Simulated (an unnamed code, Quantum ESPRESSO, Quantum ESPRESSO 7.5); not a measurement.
## Evanescent states of AgCl, rock salt type, lattice constant set to 5.315 Å

How good a tunnel barrier is AgCl, rock salt type, lattice constant set to 5.315 Å?

Main program and level: Quantum ESPRESSO 7.5; plane-wave DFT, LDA, GBRV ultrasoft pseudopotentials (cross-check by the unnamed code with PAW datasets).

### 1. The structure

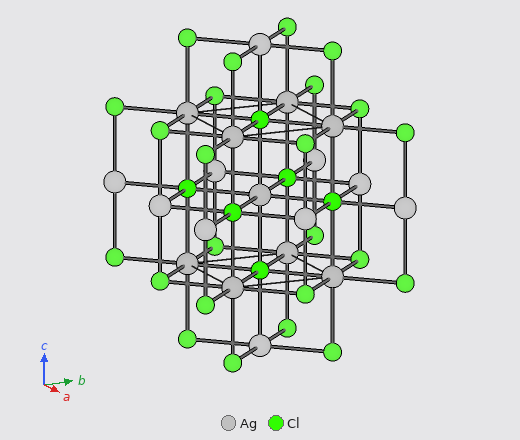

The starting structure, seen from the side, with the c axis up (silver light grey, chlorine green). Some periodic images of atoms are drawn too.

### 2. Self-consistent run

pwcond needs a cell whose third axis lies along the current and stands perpendicular to the other two.

The input, scf.in:

```
&control
  prefix = 'scf'
  outdir = './out'
  pseudo_dir = './pseudo'
  calculation = 'scf'
  tprnfor = .true.
/
&system
  ibrav = 0
  nat = 4
  ntyp = 2
  ecutwfc = 40
  ecutrho = 200
  occupations = 'fixed'
  nbnd = 30
/
&electrons
  conv_thr = 1e-09
  mixing_beta = 0.6
  electron_maxstep = 120
/
ATOMIC_SPECIES
  Ag  107.8682  ag_lda_v1.4.uspp.F.UPF
  Cl  35.4500  cl_lda_v1.4.uspp.F.UPF
CELL_PARAMETERS angstrom
  3.75827254200650 0.00000000000000 0.00000000000000
  0.00000000000000 3.75827254200650 0.00000000000000
  0.00000000000000 0.00000000000000 5.31500000000000
ATOMIC_POSITIONS crystal
  Ag  0.000000000000 0.000000000000 0.000000000000
  Cl  0.500000000000 0.500000000000 0.000000000000
  Ag  0.500000000000 0.500000000000 0.500000000000
  Cl  0.000000000000 0.000000000000 0.500000000000
K_POINTS automatic
  6 6 6 0 0 0
```

Command:

```console
> OMP_NUM_THREADS=1 mpirun -n 2 pw.x -nk 2 -in scf.in > scf.out
```

Output:

```text
Program PWSCF v.7.5 starts
[citation notice left out]

     Parallel version (MPI & OpenMP), running on       2 processor cores
     Number of MPI processes:                 2
     Threads/MPI process:                     1

     MPI processes distributed on     1 nodes
[...]
Current dimensions of program PWSCF are:
     Max number of different atomic species (ntypx) = 10
     Max number of k-points (npk) =  40000
     Max angular momentum in pseudopotentials (lmaxx) =  4
     Found identity + ( -0.5000 -0.5000 -0.5000) symmetry
     This is a supercell, fractional translations are disabled
     Message from routine setup:
     using ibrav=0 with symmetry is DISCOURAGED, use correct ibrav instead

     K-points division:     npool     =       2
     Subspace diagonalization in iterative solution of the eigenvalue problem:
     a serial algorithm will be used

     G-vector sticks info
     --------------------
     sticks:   dense  smooth     PW     G-vecs:    dense   smooth      PW
     Sum         793     641    193                24189    17273    2983

     Using Slab Decomposition

     bravais-lattice index     =            0
     lattice parameter (alat)  =       7.1021  a.u.
     unit-cell volume          =     506.6131 (a.u.)^3
     number of atoms/cell      =            4
     number of atomic types    =            2
     number of electrons       =        52.00
     number of Kohn-Sham states=           30
     kinetic-energy cutoff     =      40.0000  Ry
     charge density cutoff     =     200.0000  Ry
     scf convergence threshold =      1.0E-09
     mixing beta               =       0.6000
     number of iterations used =            8  plain     mixing
     Exchange-correlation=  SLA  PZ   NOGX NOGC
                           (   1   1   0   0   0   0   0)

     celldm(1)=   7.102106  celldm(2)=   0.000000  celldm(3)=   0.000000
     celldm(4)=   0.000000  celldm(5)=   0.000000  celldm(6)=   0.000000

     crystal axes: (cart. coord. in units of alat)
               a(1) = (   1.000000   0.000000   0.000000 )
               a(2) = (   0.000000   1.000000   0.000000 )
               a(3) = (   0.000000   0.000000   1.414214 )

     reciprocal axes: (cart. coord. in units 2 pi/alat)
               b(1) = (  1.000000  0.000000  0.000000 )
               b(2) = (  0.000000  1.000000  0.000000 )
               b(3) = (  0.000000  0.000000  0.707107 )

     PseudoPot. # 1 for Ag read from file:
     ./pseudo/ag_lda_v1.4.uspp.F.UPF
     Pseudo is Ultrasoft + core correction, Zval = 19.0
     Generated by new atomic code, or converted to UPF format
     Using radial grid of  887 points,  6 beta functions with:
                l(1) =   0
                l(2) =   0
                l(3) =   1
                l(4) =   1
                l(5) =   2
                l(6) =   2
     Q(r) pseudized with  6 coefficients,  rinner =    1.300   1.300   1.300
                                                       1.300   1.300

     PseudoPot. # 2 for Cl read from file:
     ./pseudo/cl_lda_v1.4.uspp.F.UPF
     Pseudo is Ultrasoft + core correction, Zval =  7.0
     Generated by new atomic code, or converted to UPF format
     Using radial grid of  909 points,  6 beta functions with:
                l(1) =   0
                l(2) =   0
                l(3) =   1
                l(4) =   1
                l(5) =   2
                l(6) =   2
     Q(r) pseudized with  8 coefficients,  rinner =    1.300   1.300   1.300
                                                       1.300   1.300

     atomic species   valence    mass     pseudopotential
     Ag               19.00   107.86820     Ag( 1.00)
     Cl                7.00    35.45000     Cl( 1.00)

     16 Sym. Ops., with inversion, found

   Cartesian axes

     site n.     atom                  positions (alat units)
         1        Ag     tau(   1) = (   0.0000000   0.0000000   0.0000000  )
         2        Cl     tau(   2) = (   0.5000000   0.5000000   0.0000000  )
         3        Ag     tau(   3) = (   0.5000000   0.5000000   0.7071068  )
         4        Cl     tau(   4) = (   0.0000000   0.0000000   0.7071068  )

     number of k points=    40
                       cart. coord. in units 2pi/alat
        k(    1) = (   0.0000000   0.0000000   0.0000000), wk =   0.0092593
        k(    2) = (   0.0000000   0.0000000   0.1178511), wk =   0.0185185
        k(    3) = (   0.0000000   0.0000000   0.2357023), wk =   0.0185185
        k(    4) = (   0.0000000   0.0000000  -0.3535534), wk =   0.0092593
        k(    5) = (   0.0000000   0.1666667   0.0000000), wk =   0.0370370
        k(    6) = (   0.0000000   0.1666667   0.1178511), wk =   0.0740741
        k(    7) = (   0.0000000   0.1666667   0.2357023), wk =   0.0740741
        k(    8) = (   0.0000000   0.1666667  -0.3535534), wk =   0.0370370
        k(    9) = (   0.0000000   0.3333333   0.0000000), wk =   0.0370370
        k(   10) = (   0.0000000   0.3333333   0.1178511), wk =   0.0740741
[...]
k(   40) = (  -0.5000000  -0.5000000  -0.3535534), wk =   0.0092593

     Dense  grid:    24189 G-vectors     FFT dimensions: (  32,  32,  45)

     Smooth grid:    17273 G-vectors     FFT dimensions: (  30,  30,  45)

     Estimated max dynamical RAM per process >      74.61 MB

     Estimated total dynamical RAM >     143.32 MB

     Initial potential from superposition of free atoms

     starting charge      50.9999, renormalised to      52.0000

     negative rho (up, down):  3.130E-02 0.000E+00
     Starting wfcs are   34 randomized atomic wfcs

     total cpu time spent up to now is        1.2 secs

     per-process dynamical memory:    53.8 Mb

     Self-consistent Calculation

     iteration #  1     ecut=    40.00 Ry     beta= 0.60
     Davidson diagonalization with overlap
     ethr =  1.00E-02,  avg # of iterations =  3.5

     negative rho (up, down):  3.114E-02 0.000E+00

     total cpu time spent up to now is        3.3 secs

     total energy              =    -657.42953487 Ry
     estimated scf accuracy    <       1.34832823 Ry

     iteration #  2     ecut=    40.00 Ry     beta= 0.60
[...]
negative rho (up, down):  3.007E-02 0.000E+00

[...]
total energy              =    -657.94884055 Ry
     estimated scf accuracy    <       0.87390888 Ry

     iteration #  3     ecut=    40.00 Ry     beta= 0.60
[...]
negative rho (up, down):  2.980E-02 0.000E+00

[...]
total energy              =    -658.09085789 Ry
     estimated scf accuracy    <       0.00980523 Ry

     iteration #  4     ecut=    40.00 Ry     beta= 0.60
[...]
negative rho (up, down):  2.963E-02 0.000E+00

[...]
total energy              =    -658.09434945 Ry
     estimated scf accuracy    <       0.00012896 Ry

     iteration #  5     ecut=    40.00 Ry     beta= 0.60
[...]
negative rho (up, down):  2.955E-02 0.000E+00

[...]
total energy              =    -658.09439990 Ry
     estimated scf accuracy    <       0.00002766 Ry

     iteration #  6     ecut=    40.00 Ry     beta= 0.60
[...]
negative rho (up, down):  2.954E-02 0.000E+00

[...]
total energy              =    -658.09440844 Ry
     estimated scf accuracy    <       0.00000649 Ry

     iteration #  7     ecut=    40.00 Ry     beta= 0.60
[...]
negative rho (up, down):  2.954E-02 0.000E+00

[...]
total energy              =    -658.09440999 Ry
     estimated scf accuracy    <       0.00000003 Ry

     iteration #  8     ecut=    40.00 Ry     beta= 0.60
[...]
negative rho (up, down):  2.954E-02 0.000E+00

[...]
total energy              =    -658.09440999 Ry
     estimated scf accuracy    <       0.00000006 Ry

     iteration #  9     ecut=    40.00 Ry     beta= 0.60
[...]
negative rho (up, down):  2.954E-02 0.000E+00

[...]
total energy              =    -658.09441000 Ry
     estimated scf accuracy    <          5.0E-09 Ry

     iteration # 10     ecut=    40.00 Ry     beta= 0.60
[...]
negative rho (up, down):  2.954E-02 0.000E+00

[...]
End of self-consistent calculation

          k = 0.0000 0.0000 0.0000 (  2173 PWs)   bands (ev):

   -79.9442 -79.9440 -43.5444 -43.5405 -43.5405 -43.5378 -43.5377 -43.5377
    -5.8617  -5.1974   4.7567   6.3571   6.3571   6.5512   7.0236   7.0236
     7.0237   7.0713   7.0714   7.2947   7.2949   7.2949   7.3322   7.7067
     7.7067   7.8987  10.7750  11.9844  17.7517  18.9819

          k = 0.0000 0.0000 0.1179 (  2164 PWs)   bands (ev):

   -79.9442 -79.9440 -43.5434 -43.5401 -43.5401 -43.5386 -43.5380 -43.5380
    -5.8091  -5.2307   4.6169   6.1448   6.3290   6.3290   6.5820   6.7741
     6.7741   6.9911   7.0885   7.3144   7.5551   7.5551   7.7776   7.7776
     7.9430   8.1084  11.3395  12.2749  17.8292  18.5873

          k = 0.0000 0.0000 0.2357 (  2144 PWs)   bands (ev):

   -79.9442 -79.9440 -43.5420 -43.5397 -43.5397 -43.5395 -43.5381 -43.5381
    -5.6696  -5.3320   4.4699   5.2239   6.2977   6.2977   6.5044   6.5044
     6.6664   6.9028   7.1356   7.2659   7.8338   7.8338   7.9087   7.9087
     8.3083   8.3962  12.6399  13.1062  17.6272  18.7671

          k = 0.0000 0.0000-0.3536 (  2124 PWs)   bands (ev):

   -79.9441 -79.9441 -43.5409 -43.5408 -43.5387 -43.5387 -43.5387 -43.5387
    -5.4913  -5.4913   4.6410   4.6410   6.3434   6.3434   6.3434   6.3434
     6.7838   6.7838   7.2006   7.2006   7.9566   7.9566   7.9566   7.9566
     8.4558   8.4558  13.6405  13.6405  17.2177  17.2177

          k = 0.0000 0.1667 0.0000 (  2170 PWs)   bands (ev):

   -79.9442 -79.9440 -43.5437 -43.5411 -43.5403 -43.5385 -43.5382 -43.5379
    -5.7584  -5.1706   4.8344   5.4276   5.7867   6.0017   6.1158   6.5561
     7.0126   7.0769   7.1508   7.6675   7.6691   7.6696   7.7757   8.0371
     8.1680   8.4635  11.7496  12.7112  17.5179  18.5702

          k = 0.0000 0.1667 0.1179 (  2166 PWs)   bands (ev):

   -79.9442 -79.9440 -43.5433 -43.5406 -43.5400 -43.5395 -43.5382 -43.5381
    -5.7096  -5.1975   4.6330   5.4755   5.7732   5.8069   6.0403   6.0405
     7.0122   7.1498   7.1499   7.4804   7.6365   7.7972   8.2434   8.3559
     8.4928   8.4929  12.0695  12.9481  17.3905  18.2796

[...]
highest occupied, lowest unoccupied level (ev):    10.1461   10.7750

!    total energy              =    -658.09441000 Ry
     estimated scf accuracy    <          7.5E-12 Ry

     The total energy is the sum of the following terms:
     one-electron contribution =    -341.49752309 Ry
     hartree contribution      =     191.67268483 Ry
     xc contribution           =     -76.23348658 Ry
     ewald contribution        =    -432.03608516 Ry

     convergence has been achieved in  10 iterations

     negative rho (up, down):  2.954E-02 0.000E+00

     Forces acting on atoms (cartesian axes, Ry/au):

     atom    1 type  1   force =     0.00000000    0.00000000    0.00000000
     atom    2 type  2   force =     0.00000000    0.00000000    0.00000000
     atom    3 type  1   force =     0.00000000    0.00000000    0.00000000
     atom    4 type  2   force =     0.00000000    0.00000000    0.00000000

     Total force =     0.000000     Total SCF correction =     0.000000

[...]
=------------------------------------------------------------------------------=
   JOB DONE.
=------------------------------------------------------------------------------=
```

The job ended after 25 s (2 MPI ranks of Arm Neoverse V2, shared host; peak memory 0.23 GiB).

Read from the output:

- free energy: -8953.8306 eV
- valence top, on the run's zero: 10.15 eV
- conduction bottom, on the run's zero: 10.77 eV
- gap by band count: 0.6288 eV

The program's own clock; routines nest. Time by routine:

| routine | wall time (s) | calls |
| --- | --- | --- |
| PWSCF | 24.2 | 1 |
| electrons | 22.73 | 1 |
| c_bands | 19.36 | 10 |
| cegterg | 18.06 | 200 |
| h_psi | 12.88 | 799 |
| fftw | 10.9 | 39816 |
| vloc_psi | 10.41 | 799 |
| sum_band | 2.9 | 10 |
| calbec | 1.78 | 1079 |
| add_vuspsi | 1.22 | 799 |
| s_psi | 1.21 | 799 |
| h_psi:calbec | 1.2 | 799 |
| init_run | 1.05 | 1 |
| wfcinit | 0.71 | 1 |

The run needed 10 iterations to bring the estimated error under 1e-09 Ry.

(Continued in part 2 of 3.)

[Logs are printed without paths, hosts, clocks, repeated set-up lines and the standing remarks that a program may print on its own settings, such as how far it seeks lower states.]

[Hosts, paths, dates, database ids (printed as entryN), source tags and the programs' standing remarks are cut or masked in the printed files.]

[Maps of the electrostatic potential energy from the unnamed code leave out the sawtooth potential of an applied field or a dipole correction, so their vacuum need not be flat; planar profiles and work functions include it.]
